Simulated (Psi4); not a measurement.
# Run report: WH2S2O2, single-point calculation

System: WH2S2O2.
Method: MP2/def2-QZVPP, RHF, core potentials def2 (Psi4 1.11).

The geometry was optimised with PBE0/def2-TZVP.

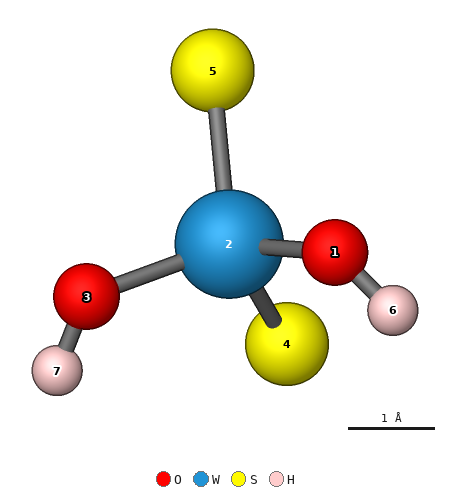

The structure as given in the input (ball-and-stick view, seen at a tilt; atoms are numbered from 1 in the order of the input). Sticks mark near contacts.

**The input (calc.in)**
```
memory 3.3 GB

molecule molecule1 {
  O     -0.210368     0.935869    -1.398056
  W      0.604727     0.042520     0.029780
  O      0.576092    -1.805514    -0.260864
  S     -0.411661     0.501851     1.835755
  S      2.631587     0.672026     0.150177
  H     -1.091690     1.314536    -1.340395
  H     -0.038338    -2.394593     0.185140
  units angstrom
  symmetry c1
}

set basis def2-QZVPP
set scf_type df
set num_frozen_docc 12

result, w = energy("mp2", return_wfn=True)
print_variables()
```

Hardware: 2 threads of AMD EPYC (Zen 3), 128 GiB of memory available, shared host.

Launch command:
```bash
psi4 calc.in calc.out -n 2
```

**What the program printed**
```
Psi4 1.11 release

   => Loading Basis Set <=

    Name: DEF2-QZVPP
    Role: ORBITAL
    Keyword: BASIS

    !!!  WARNING: ECP capability is in beta. Please check occupations closely.  !!!

         ---------------------------------------------------------
                                   SCF
                              RHF Reference
                        2 Threads,   3147 MiB Core
         ---------------------------------------------------------

  ==> Geometry <==

    Molecular point group: c1
    Full point group: C1

    Geometry (in Angstrom), charge = 0, multiplicity = 1:

       Center              X                  Y                   Z               Mass
    ------------   -----------------  -----------------  -----------------  -----------------
         O           -0.873462054337     0.828191074950    -1.544468764819    15.994914619570
         W           -0.058367054337    -0.065157925050    -0.116632764819   183.950930920000
         O           -0.087002054337    -1.913191925050    -0.407276764819    15.994914619570
         S           -1.074755054337     0.394173074950     1.689342235181    31.972071174400
         S            1.968492945663     0.564348074950     0.003764235181    31.972071174400
         H           -1.754784054337     1.206858074950    -1.486807764819     1.007825032230
         H           -0.701432054337    -2.502270925050     0.038727235181     1.007825032230

  Running in c1 symmetry.

  Rotational constants: A =      0.07942  B =      0.06038  C =      0.05214 [cm^-1]
  Rotational constants: A =   2381.03759  B =   1810.18765  C =   1563.06121 [MHz]
  Nuclear repulsion =  334.362754195113325

  Charge       = 0
  Multiplicity = 1
  Electrons    = 64
  Nalpha       = 32
  Nbeta        = 32

  ==> Algorithm <==

  SCF Algorithm Type is DF.
  DIIS enabled.
  MOM disabled.
  Fractional occupation disabled.
  Guess Type is SAD.
  Energy threshold   = 1.00e-08
  Density threshold  = 1.00e-08
  Integral threshold = 1.00e-12

  ==> Primary Basis <==

  Basis Set: DEF2-QZVPP
    Blend: DEF2-QZVPP
    Number of shells: 119
    Number of basis functions: 395
    Number of Cartesian functions: 492
    Spherical Harmonics?: true
    Max angular momentum: 4

  Core potential: DEF2-QZVPP
    Number of shells: 4
    Number of ECP primitives: 10
    Number of ECP core electrons: 60
    Max angular momentum: 3

   => Loading Basis Set <=

    Name: (DEF2-QZVPP AUX)
    Role: JKFIT
    Keyword: DF_BASIS_SCF

  ==> Integral Setup <==

  DFHelper Memory: AOs need 0.763 GiB; user supplied 2.305 GiB.
  SCF_SUBTYPE=INCORE selected. In-core MEM_DF algorithm will be used.
  Using in-core AOs.

  ==> MemDFJK: Density-Fitted J/K Matrices <==

    J tasked:                   Yes
    K tasked:                   Yes
    wK tasked:                   No
    Memory [MiB]:              2360
    Algorithm:                 Core
    Schwarz Cutoff:           1E-12
    Mask sparsity (%):       8.9383
    Fitting Condition:        1E-10

   => Auxiliary Basis Set <=

  Basis Set: (DEF2-QZVPP AUX)
    Blend: DEF2-UNIVERSAL-JKFIT
    Number of shells: 183
    Number of basis functions: 673
    Number of Cartesian functions: 877
    Spherical Harmonics?: true
    Max angular momentum: 6

  Minimum eigenvalue in the overlap matrix is 1.8299593891E-04.
  Reciprocal condition number of the overlap matrix is 2.5107582925E-05.
    Using symmetric orthogonalization.

  ==> Pre-Iterations <==

  SCF Guess: Superposition of Atomic Densities via on-the-fly atomic UHF (no occupation information).

   -------------------------
    Irrep   Nso     Nmo
   -------------------------
     A        395     395
   -------------------------
    Total     395     395
   -------------------------

  ==> Iterations <==

                           Total Energy        Delta E     RMS |[F,P]|

   @DF-RHF iter SAD: -1010.90929888476148   -1.01091e+03   0.00000e+00
   @DF-RHF iter   1: -1012.13035297950614   -1.22105e+00   2.67538e-03 DIIS/ADIIS
   @DF-RHF iter   2: -1011.63258681108596    4.97766e-01   3.96234e-03 DIIS/ADIIS
   @DF-RHF iter   3: -1012.59807970211136   -9.65493e-01   5.32482e-04 DIIS/ADIIS
   @DF-RHF iter   4: -1012.61833092766528   -2.02512e-02   1.84987e-04 DIIS/ADIIS
   @DF-RHF iter   5: -1012.62316288589670   -4.83196e-03   7.54384e-05 DIIS
   @DF-RHF iter   6: -1012.62473208728420   -1.56920e-03   3.60756e-05 DIIS
   @DF-RHF iter   7: -1012.62534315186167   -6.11065e-04   1.59153e-05 DIIS
   @DF-RHF iter   8: -1012.62542445487372   -8.13030e-05   6.29021e-06 DIIS
   @DF-RHF iter   9: -1012.62543793875921   -1.34839e-05   2.07539e-06 DIIS
   @DF-RHF iter  10: -1012.62543936420843   -1.42545e-06   1.02775e-06 DIIS
   @DF-RHF iter  11: -1012.62543973979859   -3.75590e-07   4.80996e-07 DIIS
   @DF-RHF iter  12: -1012.62543987707488   -1.37276e-07   2.05212e-07 DIIS
   @DF-RHF iter  13: -1012.62543990269887   -2.56240e-08   8.95630e-08 DIIS
   @DF-RHF iter  14: -1012.62543990596032   -3.26145e-09   4.67952e-08 DIIS
   @DF-RHF iter  15: -1012.62543990654149   -5.81167e-10   1.94484e-08 DIIS
   @DF-RHF iter  16: -1012.62543990668951   -1.48020e-10   8.80455e-09 DIIS
  Energy and wave function converged.

  ==> Post-Iterations <==

    Orbital Energies [Eh]
    ---------------------

    Doubly Occupied:

       1A    -91.956864     2A    -91.943797     3A    -20.608012
       4A    -20.607971     5A     -8.961031     6A     -8.947926
       7A     -6.641400     8A     -6.640856     9A     -6.640596
      10A     -6.628324    11A     -6.627656    12A     -6.627514
      13A     -3.582544    14A     -2.061356    15A     -2.058678
      16A     -2.055347    17A     -1.364013    18A     -1.352897
      19A     -0.922655    20A     -0.897890    21A     -0.740532
      22A     -0.738857    23A     -0.607863    24A     -0.603823
      25A     -0.586625    26A     -0.543737    27A     -0.486208
      28A     -0.471896    29A     -0.431615    30A     -0.414093
      31A     -0.387871    32A     -0.354953

    Virtual:

      33A      0.021236    34A      0.034781    35A      0.052943
      36A      0.060224    37A      0.084211    38A      0.091769
      39A      0.110589    40A      0.118106    41A      0.120340
      42A      0.159045    43A      0.166927    44A      0.214042
      45A      0.221293    46A      0.251227    47A      0.265257
      48A      0.271802    49A      0.283275    50A      0.287667
      51A      0.291967    52A      0.306235    53A      0.314321
      54A      0.361651    55A      0.386989    56A      0.394988
      57A      0.418583    58A      0.423765    59A      0.430292
      60A      0.435286    61A      0.457070    62A      0.457833
      63A      0.472739    64A      0.479907    65A      0.490689
      66A      0.501028    67A      0.502501    68A      0.512024
      69A      0.532384    70A      0.560947    71A      0.585037
      72A      0.586238    73A      0.609167    74A      0.618191
      75A      0.625041    76A      0.637309    77A      0.679169
      78A      0.681002    79A      0.709809    80A      0.736372
      81A      0.753206    82A      0.769806    83A      0.779465
      84A      0.819090    85A      0.827597    86A      0.859928
      87A      0.863105    88A      0.899602    89A      0.922359
      90A      0.929688    91A      0.977716    92A      1.027597
      93A      1.040900    94A      1.069691    95A      1.117421
      96A      1.135494    97A      1.143885    98A      1.150556
      99A      1.154741   100A      1.177535   101A      1.179235
     102A      1.188516   103A      1.205753   104A      1.218721
     105A      1.222727   106A      1.226048   107A      1.235058
     108A      1.244216   109A      1.259020   110A      1.265259
     111A      1.274600   112A      1.286492   113A      1.291272
     114A      1.308130   115A      1.319871   116A      1.326854
     117A      1.330896   118A      1.348174   119A      1.371375
     120A      1.380073   121A      1.408061   122A      1.448270
     123A      1.455720   124A      1.456772   125A      1.474004
     126A      1.490870   127A      1.492361   128A      1.530753
     129A      1.536408   130A      1.547037   131A      1.551389
     132A      1.564584   133A      1.595358   134A      1.609980
     135A      1.628479   136A      1.637067   137A      1.649248
     138A      1.671742   139A      1.683612   140A      1.697081
     141A      1.713603   142A      1.744446   143A      1.769557
     144A      1.786953   145A      1.830729   146A      1.862257
     147A      1.865410   148A      1.933361   149A      1.946124
     150A      1.955663   151A      1.976948   152A      1.985560
     153A      2.029851   154A      2.065725   155A      2.100777
     156A      2.110134   157A      2.156157   158A      2.159155
     159A      2.168396   160A      2.207267   161A      2.219116
     162A      2.231571   163A      2.303000   164A      2.305331
     165A      2.326469   166A      2.329071   167A      2.392856
     168A      2.424286   169A      2.452940   170A      2.484008
     171A      2.580794   172A      2.585371   173A      2.718794
     174A      2.747997   175A      2.775651   176A      2.787507
     177A      2.913396   178A      2.929822   179A      2.969344
     180A      2.997947   181A      3.022630   182A      3.024382
     183A      3.049785   184A      3.053007   185A      3.079696
     186A      3.092407   187A      3.146173   188A      3.164518
     189A      3.170146   190A      3.192070   191A      3.205311
     192A      3.226308   193A      3.269733   194A      3.273885
     195A      3.288301   196A      3.289008   197A      3.295389
     198A      3.296438   199A      3.302755   200A      3.310140
     201A      3.329680   202A      3.367047   203A      3.381879
     204A      3.385210   205A      3.392911   206A      3.397549
     207A      3.417103   208A      3.438892   209A      3.451290
     210A      3.482555   211A      3.494211   212A      3.510603
     213A      3.534516   214A      3.548591   215A      3.564180
     216A      3.570495   217A      3.587384   218A      3.603570
     219A      3.654739   220A      3.660188   221A      3.672991
     222A      3.682753   223A      3.713960   224A      3.735928
     225A      3.747405   226A      3.765078   227A      3.773290
     228A      3.788723   229A      3.846984   230A      3.852161
     231A      3.857592   232A      3.860316   233A      3.882262
     234A      3.909055   235A      3.947217   236A      3.960326
     237A      4.009282   238A      4.020226   239A      4.036343
     240A      4.040310   241A      4.065268   242A      4.110187
     243A      4.137935   244A      4.150301   245A      4.194672
     246A      4.236145   247A      4.261011   248A      4.279379
     249A      4.285840   250A      4.314558   251A      4.327094
     252A      4.385734   253A      4.386690   254A      4.450457
     255A      4.459573   256A      4.491281   257A      4.492307
     258A      4.524312   259A      4.577223   260A      4.607974
     261A      4.642299   262A      4.647779   263A      4.710459
     264A      4.760176   265A      4.798191   266A      4.812064
     267A      4.814818   268A      4.831003   269A      4.889422
     270A      4.900565   271A      4.964569   272A      5.015796
     273A      5.065870   274A      5.171590   275A      5.284943
     276A      5.362686   277A      5.753938   278A      5.759414
     279A      5.802649   280A      5.827121   281A      5.874404
     282A      5.921217   283A      5.999631   284A      6.041804
     285A      6.062233   286A      6.119595   287A      6.148039
     288A      6.430312   289A      6.463700   290A      6.478888
     291A      6.913954   292A      6.919284   293A      7.015282
     294A      7.053762   295A      7.506099   296A      7.559495
     297A      7.564087   298A      7.590484   299A      7.602958
     300A      7.650485   301A      7.681339   302A      7.692922
     303A      7.824078   304A      7.824591   305A      8.106467
     306A      8.137648   307A      8.168723   308A      8.171237
     309A      8.251418   310A      8.272430   311A      8.320440
     312A      8.327147   313A      8.828365   314A      8.849964
     315A      9.011783   316A      9.025179   317A      9.041453
     318A      9.049175   319A      9.159320   320A      9.167901
     321A      9.273321   322A      9.274982   323A      9.294240
     324A      9.301564   325A      9.365298   326A      9.383335
     327A      9.404124   328A      9.404768   329A      9.419375
     330A      9.434744   331A      9.492928   332A      9.500936
     333A      9.559859   334A      9.611588   335A      9.747679
     336A      9.804100   337A     10.523207   338A     10.525370
     339A     10.616940   340A     10.619247   341A     10.886567
     342A     10.890418   343A     11.281186   344A     11.292001
     345A     11.325965   346A     11.332015   347A     11.629582
     348A     11.635933   349A     11.646212   350A     11.661916
     351A     11.718804   352A     11.732861   353A     11.855102
     354A     12.008450   355A     12.198816   356A     12.207191
     357A     12.350439   358A     12.365950   359A     12.542733
     360A     12.547100   361A     12.881577   362A     12.908293
     363A     12.945087   364A     12.951128   365A     13.021295
     366A     13.027478   367A     14.395882   368A     14.407505
     369A     14.409267   370A     14.423980   371A     14.550747
     372A     14.617290   373A     17.194371   374A     17.205806
     375A     25.054581   376A     25.143087   377A     30.021733
     378A     30.025549   379A     30.041017   380A     30.049504
     381A     30.294422   382A     30.363142   383A     49.084399
     384A     49.268996   385A     50.613058   386A     50.793094
     387A     50.974656   388A     78.676794   389A     85.415669
     390A     85.491432   391A    256.347650   392A    256.457342
     393A    454.902484   394A    455.022634   395A    604.920065

    Final Occupation by Irrep:
              A
    DOCC [    32 ]
    NA   [    32 ]
    NB   [    32 ]

  @DF-RHF Final Energy: -1012.62543990668951

   => Energetics <=

    Nuclear Repulsion Energy =            334.3627541951133253
    One-Electron Energy =               -2086.9855816980607415
    Two-Electron Energy =                 739.9973875962580223
    Total Energy =                      -1012.6254399066895076

Computation Completed

Properties will be evaluated at   0.000000,   0.000000,   0.000000 [a0]

Properties computed using the SCF density matrix

 Multipole Moments:

 ------------------------------------------------------------------------------------
     Multipole            Electronic (a.u.)      Nuclear  (a.u.)        Total (a.u.)
 ------------------------------------------------------------------------------------

 L = 1.  Multiply by 2.5417464519 to convert [e a0] to [Debye]
 Dipole X            :         -7.6265626            6.3168603           -1.3097023
 Dipole Y            :         -8.8998948            8.4068393           -0.4930555
 Dipole Z            :        -16.1596284           15.8638730           -0.2957555
 Magnitude           :                                                    1.4303479

 ------------------------------------------------------------------------------------

	total time  =         14 seconds =       0.23 minutes

  //>>>>>>>>>>>>>>>>>>>>>>>>>>>>>>>>>>>//
  //               DFMP2               //
  //<<<<<<<<<<<<<<<<<<<<<<<<<<<<<<<<<<<//

   => Loading Basis Set <=

    Name: (DEF2-QZVPP AUX)
    Role: RIFIT
    Keyword: DF_BASIS_MP2

	 --------------------------------------------------------
	                          DF-MP2
	      2nd-Order Density-Fitted Moller-Plesset Theory
	              RMP2 Wavefunction,   2 Threads

	 --------------------------------------------------------

   => Auxiliary Basis Set <=

  Basis Set: (DEF2-QZVPP AUX)
    Blend: DEF2-QZVPP-RI
    Number of shells: 226
    Number of basis functions: 980
    Number of Cartesian functions: 1359
    Spherical Harmonics?: true
    Max angular momentum: 6

	 --------------------------------------------------------
	                 NBF =   395, NAUX =   980
	 --------------------------------------------------------
	   CLASS    FOCC     OCC    AOCC    AVIR     VIR    FVIR
	   PAIRS      12      32      20     363     363       0
	 --------------------------------------------------------

	-----------------------------------------------------------
	 ==================> DF-MP2 Energies <====================
	-----------------------------------------------------------
	 Reference Energy          =   -1012.6254399066895076 [Eh]
	 Singles Energy            =      -0.0000000000000000 [Eh]
	 Same-Spin Energy          =      -0.4119145630595232 [Eh]
	 Opposite-Spin Energy      =      -1.0644619999561904 [Eh]
	 Correlation Energy        =      -1.4763765630157135 [Eh]
	 Total Energy              =   -1014.1018164697052271 [Eh]
	-----------------------------------------------------------
	 ================> DF-SCS-MP2 Energies <==================
	-----------------------------------------------------------
	 SCS Same-Spin Scale       =       0.3333333333333333 [-]
	 SCS Opposite-Spin Scale   =       1.2000000000000000 [-]
	 SCS Same-Spin Energy      =      -0.1373048543531744 [Eh]
	 SCS Opposite-Spin Energy  =      -1.2773543999474284 [Eh]
	 SCS Correlation Energy    =      -1.4146592543006027 [Eh]
	 SCS Total Energy          =   -1014.0400991609901666 [Eh]
	-----------------------------------------------------------

	total time  =          4 seconds =       0.07 minutes

  Variable Map:
  ----------------------------------------------------------------------------
  "CURRENT CORRELATION ENERGY"           =>      -1.476376563016
  "CURRENT ENERGY"                       =>   -1014.101816469705
  "CURRENT REFERENCE ENERGY"             =>   -1012.625439906690
  "CUSTOM SCS-MP2 CORRELATION ENERGY"    =>      -1.414659254301
  "CUSTOM SCS-MP2 TOTAL ENERGY"          =>   -1014.040099160990
  "DD SOLVATION ENERGY"                  =>       0.000000000000
  "HF KINETIC ENERGY"                    =>     968.452717959595
  "HF POTENTIAL ENERGY"                  =>   -1981.078157866285
  "HF TOTAL ENERGY"                      =>   -1012.625439906690
  "HF VIRIAL RATIO"                      =>       2.045611645388
  "MP2 CORRELATION ENERGY"               =>      -1.476376563016
  "MP2 DOUBLES ENERGY"                   =>      -1.476376563016
  "MP2 OPPOSITE-SPIN CORRELATION ENERGY" =>      -1.064461999956
  "MP2 SAME-SPIN CORRELATION ENERGY"     =>      -0.411914563060
  "MP2 SINGLES ENERGY"                   =>      -0.000000000000
  "MP2 TOTAL ENERGY"                     =>   -1014.101816469705
  "NUCLEAR REPULSION ENERGY"             =>     334.362754195113
  "ONE-ELECTRON ENERGY"                  =>   -2086.985581698061
  "PCM POLARIZATION ENERGY"              =>       0.000000000000
  "PE ENERGY"                            =>       0.000000000000
  "SCF ITERATION ENERGY"                 =>   -1012.625439906690
  "SCF ITERATIONS"                       =>      16.000000000000
  "SCF TOTAL ENERGY"                     =>   -1012.625439906690
  "SCS-MP2 CORRELATION ENERGY"           =>      -1.414659254301
  "SCS-MP2 TOTAL ENERGY"                 =>   -1014.040099160990
  "TWO-ELECTRON ENERGY"                  =>     739.997387596258

  Array Variable Map:
  ----------------------------------------------------------------------------
  "CURRENT DIPOLE"                       =>      -1.309702272086 ... -0.295755468077 1 by 3
  "SCF DIPOLE"                           =>      -1.309702272086 ... -0.295755468077 1 by 3
  "SCF TOTAL ENERGIES"                   =>   -1010.909298884761 ... -1012.625439906690 1 by 17

    Psi4 run time: 0:00:18.06
```

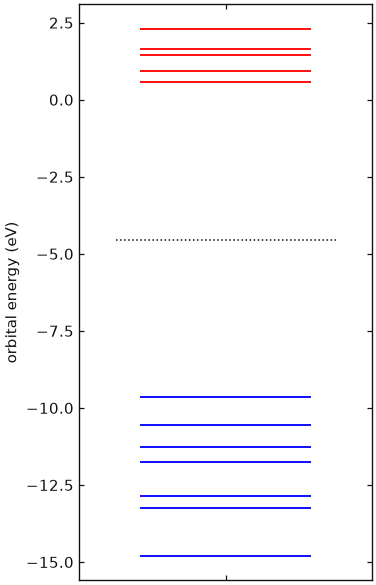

Orbital energies near the frontier (SCF reference); the dotted line parts filled from empty levels, and levels within 0.02 eV of each other stand side by side. Highest filled −9.66 eV, lowest empty 0.58 eV, 10.24 eV apart.

**Key numbers**

| quantity | value |
| --- | --- |
| outcome | converged |
| total energy | −1014.101816 hartree |
| SCF energy | −1012.625440 hartree |
| MP2 energy | −1014.101816 hartree |
| correlation energy | −1.476377 hartree |
| basis functions | 395 |
| HOMO of the SCF reference | −9.66 eV |
| LUMO of the SCF reference | 0.58 eV |
| wall time | 20 s (CPU time 47 s) |
| peak memory | 1.6 GiB |
